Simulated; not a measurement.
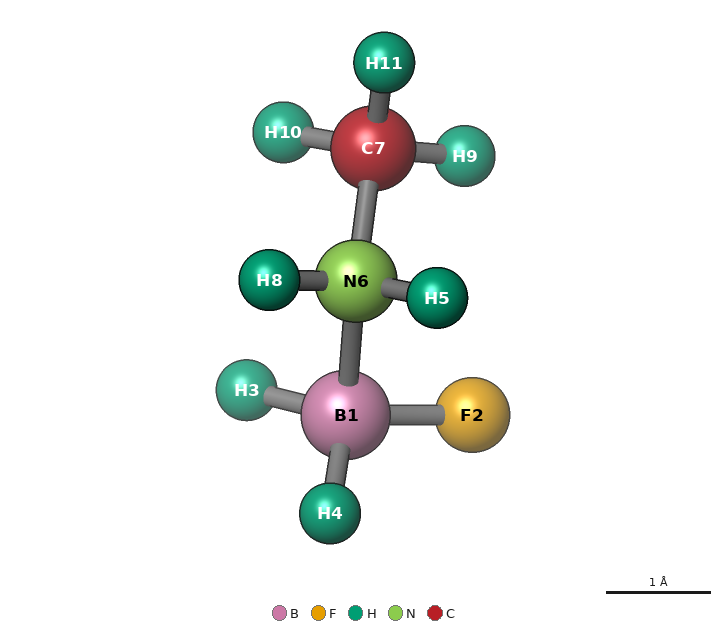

Orthographic view. Distant atoms are faded towards the background colour. The computed structure is the end point of a PBE0-D4/def2-TZVP optimisation.

Write a Z-matrix (Å, degrees) in the order of the atom numbers, with these reference atoms: 2 to 1; 3 to 1, 2; 4 to 1, 3, 2; 5 to 1, 4, 3; 6 to 5, 1, 4; 7 to 6, 5, 1; 8 to 6, 5, 7; 9 to 7, 6, 8; 10 to 7, 9, 6; 11 to 7, 9, 10.

```
B  
F    1   1.399
H    1   1.219   2   113.9
H    1   1.218   3   114.5   2  -133.5
H    1   2.174   4    89.9   3   136.2
N    5   1.017   1    46.2   4  -124.0
C    6   1.471   5   110.1   1  -124.2
H    6   1.016   5   106.9   7  -120.4
H    7   1.088   6   108.1   8  -177.7
H    7   1.089   9   108.6   6  -117.2
H    7   1.091   9   110.1  10  -120.6
```

Run time: the PBE0-D4/def2-TZVP run behind this (11 atoms in its input) took 37 s (wall time) on 4 threads of Arm Neoverse V1. The host was shared with other jobs. The program was a development build.
